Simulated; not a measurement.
# Barriers and T(E) in SiC/BP/TaC, part 3 of 5

Is SiC/BP/TaC a contact for electrons or for holes? The semiconductor is SiC zinc blende(111), undoped, with its far face capped by hydrogen, and the metal is TaC rock salt(111), with BP zinc blende(111) between them (whole bilayers). After relaxation the nearest pair at the metal is C–B at 2.46 Å, at a slant. The common net has a side of 3.097 Å, which strains the semiconductor by +0.0 %, the layer between by -3.7 % and the metal by -2.2 %, against typed lattice constants near PBE's. The first steps treat the bulk crystals alone.

PBE DFT, plane waves, PAW files (the session's first sound run).

So far. Step 4 (Relaxing the interfaces): The largest force component on a free atom ends at 0.0076 eV/Å. The work functions of the outer faces are 2.00 and 6.99 eV.

## 5. The contact's transmission, atomic planes in the barrier 4, gap between the electrodes 7.3 Å

This step: PBE DFT, plane waves, PAW files; ballistic transmission by layer matching between semi-infinite leads.

System of this step: SiC/BP/TaC. The cell holds 32 atoms: 14 C, 7 Si, 2 P, 2 B, 6 Ta and 1 H. Cell: a = 3.097 Å, b = 3.097 Å, c = 53.800 Å, α = 90.0°, β = 90.0°, γ = 120.0°. Regions: left electrode, 14 atoms (7 C and 7 Si); barrier, 4 atoms (2 P and 2 B); right electrode, 13 atoms (7 C and 6 Ta). Vacuum lies along c.

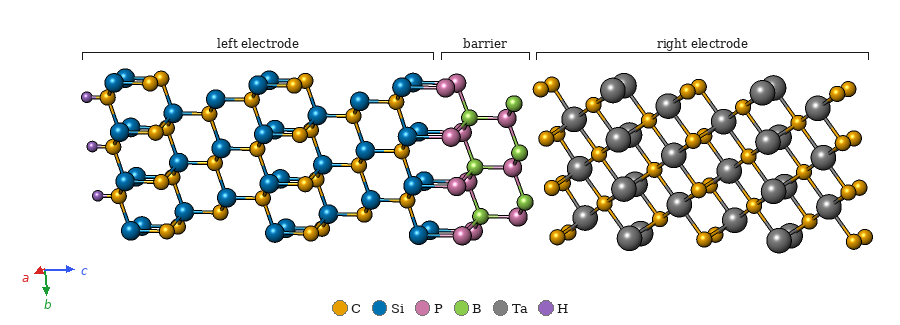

The cell of this step (carbon orange, silicon blue, phosphorus pink, boron green, tantalum grey, hydrogen purple). Bonds to atoms that aren't drawn are left out. 1×3×1 cells are drawn. Some periodic images of atoms are drawn too.

The semiconductor is one lead and the metal the other. The lead's open channels mark its band edges against the Fermi level.

input.yaml

```yaml
crystal:
  lattice:
    - [3.097, 0.0, 0.0]
    - [-1.5485, 2.6820806755, 0.0]
    - [0.0, 0.0, 53.799734652]
  atoms:
    - { symbol: C, position: [0.66666667, 0.33333333, 0.1505583634] }
    - { symbol: Si, position: [0.0, 0.0, 0.1623076655] }
    - { symbol: C, position: [0.0, 0.0, 0.1975599415] }
    - { symbol: Si, position: [0.33333333, 0.66666667, 0.2093092436] }
    - { symbol: C, position: [0.33333333, 0.66666667, 0.2445615196] }
    - { symbol: Si, position: [0.66666667, 0.33333333, 0.2563108217] }
    - { symbol: C, position: [0.66666667, 0.33333333, 0.2915630977] }
    - { symbol: Si, position: [0.0, 0.0, 0.3033123998] }
    - { symbol: C, position: [0.0, 0.0, 0.3385646758] }
    - { symbol: Si, position: [0.33333333, 0.66666667, 0.3503139779] }
    - { symbol: C, position: [0.33333333, 0.66666667, 0.385566254] }
    - { symbol: Si, position: [0.66666667, 0.33333333, 0.3973155561] }
    - { symbol: C, position: [0.66666667, 0.33333333, 0.4329046563] }
    - { symbol: Si, position: [0.0, 0.0, 0.443989518] }
    - { symbol: P, position: [0.0, 0.0, 0.4866339616] }
    - { symbol: B, position: [0.33333333, 0.66666667, 0.4992280662] }
    - { symbol: P, position: [0.33333333, 0.66666667, 0.535913107] }
    - { symbol: B, position: [0.66666667, 0.33333333, 0.5482253687] }
    - { symbol: C, position: [0.0, 0.0, 0.5797639022] }
    - { symbol: Ta, position: [0.33333333, 0.66666667, 0.6015389446] }
    - { symbol: C, position: [0.66666667, 0.33333333, 0.6259497085] }
    - { symbol: Ta, position: [0.0, 0.0, 0.650343521] }
    - { symbol: C, position: [0.33333333, 0.66666667, 0.6747373336] }
    - { symbol: Ta, position: [0.66666667, 0.33333333, 0.6991311462] }
    - { symbol: C, position: [0.0, 0.0, 0.7235249587] }
    - { symbol: Ta, position: [0.33333333, 0.66666667, 0.7479187713] }
    - { symbol: C, position: [0.66666667, 0.33333333, 0.7723125839] }
    - { symbol: Ta, position: [0.0, 0.0, 0.7967063964] }
    - { symbol: C, position: [0.33333333, 0.66666667, 0.821100209] }
    - { symbol: Ta, position: [0.66666667, 0.33333333, 0.8454940215] }
    - { symbol: C, position: [0.0, 0.0, 0.8698878341] }
    - { symbol: H, position: [0.66666667, 0.33333333, 0.1301121659] }
kpoints:
  mp_grid: { grid: [12, 12, 1] }
scf:
  occupations: { method: fermi_dirac, width: 0.1 }
  max_iter: 150
hamiltonian:
  xc: pbe
efield:
  axis: 3
  dipole_correction: true
output:
  transmission:
    kmesh: [18, 18]
    e_range: [-2.5, 2.5]
    de: 0.05
    leads: [[5, 7], [24, 26]]
  dos: { projected: true, e_range: [-6, 5], de: 0.05 }
  write_potential: true
  write_density: true
  volumetric_format: npy
  elf: true
```

Launch:

```sh
$ dft run input.yaml --threads 4 --pin off --max-ram 16384MiB --backend cpu --events-out ev --progress --plain --runs-dir out
```

Numbers of over 12 decimals in the logs are rounded to 6 here.

The program printed:

```text
[...]
Crystal: 32 atoms, lattice volume = 446.882 Å³
Basis set: ecut = 420 eV, 8675 PW (Γ)
Bands: 122, of which v1, the nominal top of the filled ones, is band 90 counted from 1 (89 counted from 0)
Symmetry: 6 space group operations
[...]
k-points: 19 of 144 (time reversal used)
[...]
SCF iter   1: F=—  HF=-69400.757154 eV  |F-HF|=—  |Δ(HF+E_count)|=         —  Δρ=1.04e-2  dr2=1.68e1  ethr=1.77e-3  p=-0.157 e·Å  D=-6.34e-2 V/Å  ΔV_dip=3.41 eV  dr2_dipole=7.52e0  V_vac-E_F(+/−)=6.13/2.68 eV  ⟨swp⟩=8.6  Hψ=12832  notcnv=0  defer=68
[...]
SCF iter  15: F=-69400.447812 eV  HF=-69400.447812 eV  |F-HF|=2.63e-8  |Δ(HF+E_count)|=   4.82e-8  Δρ=1.38e-6  dr2=3.01e-8  ethr=5.59e-11  p=-0.179 e·Å  D=-7.25e-2 V/Å  ΔV_dip=3.90 eV  dr2_dipole=4.25e-9  V_vac-E_F(+/−)=6.66/2.76 eV  ⟨swp⟩=18.5  Hψ=10245  notcnv=0
WARN: efield: at this solve's end the planar-averaged density reaches 2.49e-5 e/Å³ inside the ramp window [0.9314, 0.0686] (bound 1e-5 e/Å³); by the running means of the window's planes the mean density over a ramp is at most 2.13e-5 e/Å³, which is held to the bound (the quickstart, § The vacuum guard, A window that rings); the window's nearer edge stands 3.31 Å from this solve's nearest atom along the axis. Its work [...]
SCF 1 converged in 15 iterations: F = -69400.447812 eV  dr2 = 3.01e-8
[...]
transmission: 161 of 1591 steps passed
transmission: 321 of 1591 steps passed
[...]
transmission: 1591 of 1591 steps passed
WARN: The output density's exchange-correlation potential varies sharply where the density is thin. Do not read a vacuum level from v_tot or v_xc, or from such a field of the output density. On a cell that repeats whose density bears no net charge and no dipole along the vacuum's axis use v_es (v_loc + v_h of the components); under efield.dipole_correction with no amplitude use v_es + v_field, which holds any externa [...]
SCF converged after 15 iterations
Free energy (F): -69400.447812 eV
[...]
Internal energy: -69400.251117 eV  (E = F + TS)
E sigma→0 (E₀):  -69400.349465 eV
Entropy (-TS):   -0.196695 eV (-6.147 meV/atom)
Fermi energy:    9.447914 eV
Dipole field:    D = -0.072464 V/Å  (p = -0.178958 e·Å, saw-weighted, corrected)
Work function:   Φ+ = 6.6629 eV   Φ− = 2.7646 eV
[...]
Vacuum region:   at the solve's end the planar-averaged density reaches 2.49e-5 e/Å³ inside the ramp window [0.9314, 0.0686] (bound 1e-5 e/Å³); by the running means of the window's planes the mean density over a ramp is at most 2.13e-5 e/Å³, which is held to the bound (the quickstart, § The vacuum guard, A window that rings)
[...]
--- Band table (eV; the first three rows and the last of 19) ---
  k-point 0: bands = [... 86 lower, 9.2496, 9.2496, 9.3277, 9.3277, 9.5547, 9.9376, 9.9376, 10.1239, ... 28 higher]
  k-point 1: bands = [... 86 lower, 8.7247, 8.9649, 9.4046, 9.5391, 9.9270, 10.0286, 10.3332, 10.4091, ... 28 higher]
  k-point 2: bands = [... 86 lower, 8.4805, 8.8266, 9.0022, 9.4156, 9.6852, 10.2211, 10.2242, 10.4141, ... 28 higher]
  k-point 18: bands = [... 86 lower, 8.4056, 8.7799, 9.9974, 10.5298, 10.5463, 10.5669, 11.1712, 11.2283, ... 28 higher]
--- Transmission ---
  basis      : 73 plane waves across, 43 finite elements along
  points     : 37, standing for a mesh of 18 x 18
  energies   : 101 from -2.500000 to 2.500000 eV about the Fermi level, 0.050000 eV apart; the leads are filled to 0.000000 eV, and channels, transmission and decay are at 0.000000 eV
  crystal 0  : C1Si1, at the sites [5, 7], period 2.5287 Å, over 15.17 Å; its Hamiltonian steps by up to 126.1 meV: too much for a lead, lay more layers or, if its atoms are ordered, name the step of that order
    offset         : up to 0.0000 Å between an atom of the period and one for which it stands
    channels       : 2.777778e-2 a spin
    conductance    : none, the energies end too early or step too widely for 300 K: set another output.transmission.e_range or a lower de, or, where they end at an eighth of basis.ecutwfc, a higher one
    slowest decay  : 0.0791 /Å at (0.4444, 0.0556)
  crystal 1  : C1Ta1, at the sites [24, 26], period 2.6248 Å, over 15.75 Å; its Hamiltonian steps by up to 79.1 meV: too much for a lead, lay more layers or, if its atoms are ordered, name the step of that order
[...]
channels       : 1.203704e0 a spin
[...]
slowest decay  : 0.3063 /Å at (0.3333, 0.3333)
  junction   : crystal 0 to crystal 1, 16.95 to 37.74 Å
    transmission   : 4.034190e-3 a spin
[...]
```

Run time: 95 s. Hardware: 4 threads of Intel Xeon Platinum 8488C (Sapphire Rapids), shared host; peak memory 2.2 GiB.

In the SCF lines HF is the Harris–Foulkes energy and dr2 the Hartree energy of the density residual, in eV; the loop may stop once dr2 is under the threshold and the program's other checks hold. Hψ counts applications of the Hamiltonian.

Numbers from this step:

```
free energy                                         : -69400.4478 eV
Fermi energy                                        : 9.448 eV
level to which the leads are filled                 : 0 eV from the Fermi level
transmission at the Fermi level (a spin, zone mean) : 0.004034
channels of the lower lead                          : 0.02778
channels of the upper lead                          : 1.204
potential step in the lower lead                    : 126.1 meV
potential step in the upper lead                    : 79.1 meV
```

One spin. Table of transmission, zone mean by energy, zero at the Fermi level:

```
energy (eV)  transmission, zone mean
    -2.5000                   0.0771
    -2.3000                   0.0777
    -2.2500                   0.0679
    -2.0000                   0.0543
    -1.7500                   0.0344
    -1.5000                        0
    -1.2500                        0
    -1.0000                        0
    -0.7500                        0
    -0.5000                        0
    -0.2500                        0
     0.0000                  0.00403
     0.2500                   0.0100
     0.5000                   0.0161
     0.7500                   0.0217
     1.0000                   0.0373
     1.2500                   0.0520
     1.5000                   0.0936
     1.7500                    0.196
     2.0000                    0.169
     2.2500                    0.221
     2.3500                    0.294
     2.5000                    0.268
```

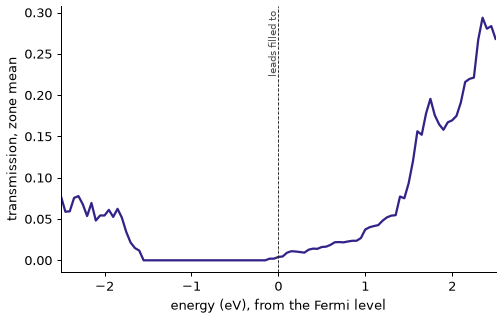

Transmission, zone mean against energy.

One spin. Open channels, zone mean against energy, zero at the Fermi level:

```
energy (eV)  lower lead  upper lead
    -2.5000       0.972       0.481
    -2.2500       0.676       0.352
    -2.0000       0.435       0.333
    -1.7500       0.269       0.398
    -1.5000           0       0.627
    -1.2500           0       0.793
    -1.0000           0       0.861
    -0.7500           0       0.972
    -0.5000           0        1.06
    -0.2500           0        1.11
     0.0000      0.0278        1.20
     0.2500      0.0648        1.33
     0.5000       0.139        1.39
     0.7500       0.176        1.43
     1.0000       0.306        1.65
     1.2500       0.343        1.78
     1.5000       0.472        1.67
     1.7500       0.528        1.78
     2.0000       0.602        2.10
     2.2500       0.713        2.12
     2.5000       0.898        2.16
```

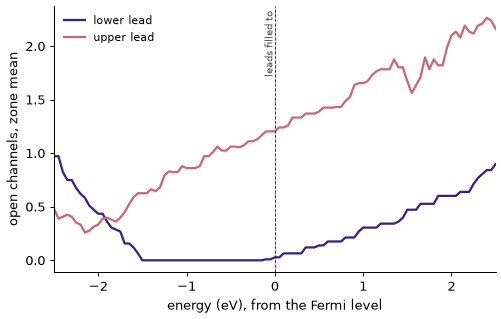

Open channels, zone mean against energy.

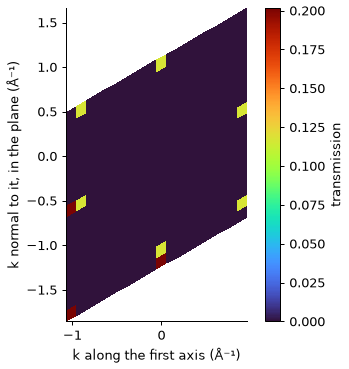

Transmission over k1 and k2. At 0.0000 eV from the Fermi level.

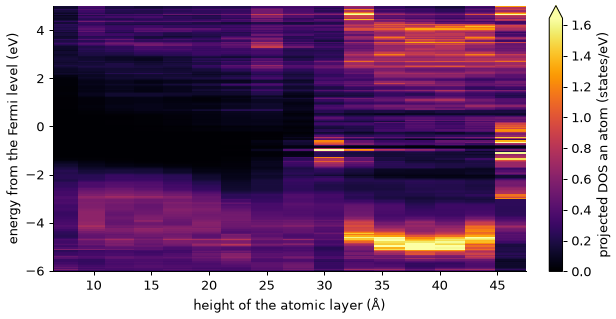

Projected DOS an atom over height of the atomic layer and energy from the Fermi level. Layers: H C Si C Si C Si C Si C Si C Si C Si P B P B C Ta C Ta C Ta C Ta C Ta C Ta C; projections on atoms miss part of the total, and the computed bands can run out at the top of the range; a column is the mean of 2 neighbouring layers, the last of those left over.

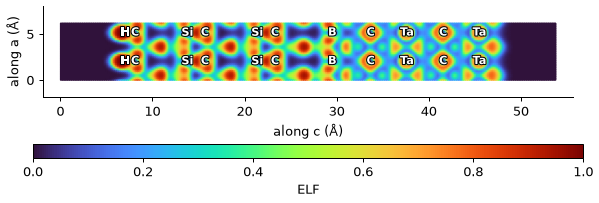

ELF in the ca plane at fractional y = 0.333, with atoms of C and Si and B and Ta and H within 0.2 Å of it. It is the smooth field of the valence electrons, not physical close to the nuclei.

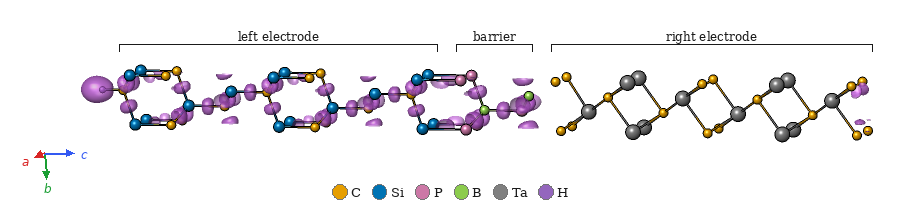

Surface of ELF = 0.85. Bonds to atoms that aren't drawn are left out.

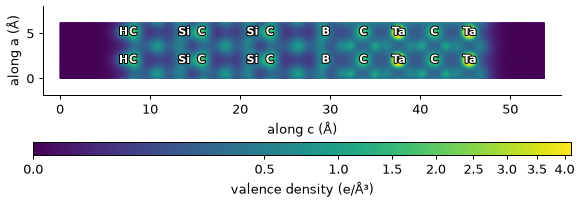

Valence density in the ca plane at fractional y = 0.333, with atoms of C and Si and B and Ta and H within 0.2 Å of it. It is the smooth field of the valence electrons, not physical close to the nuclei. The colour scale is stretched toward low values.

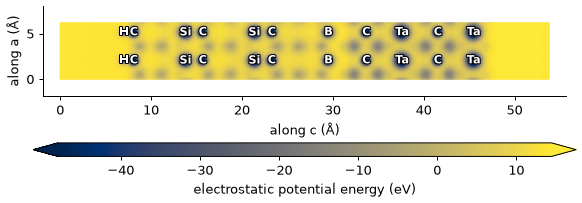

Electrostatic potential energy in the ca plane at fractional y = 0.333, with atoms of C and Si and B and Ta and H within 0.2 Å of it. With pseudopotentials it is smooth inside the atoms' cores, unlike the true potential.

The semiconductor's channels close between -1.55 and -0.10 eV. In the worse lead the potential repeats within 126 meV, which the program flags as too much for a lead, so a field runs through the lead, as a polar stacking gives, or the lead is short. At one or more of this run's solves the program warned of density in the dipole ramp over its bound, where dipole, forces and levels can be off.

[end of part 3 of 5]

[Logs are printed without paths, hosts, clocks, repeated set-up lines and the standing remarks that a program may print on its own settings, such as how far it seeks lower states.]

[Hosts, paths, dates, database ids (printed as entryN), source tags and the programs' standing remarks are cut or masked in the printed files.]
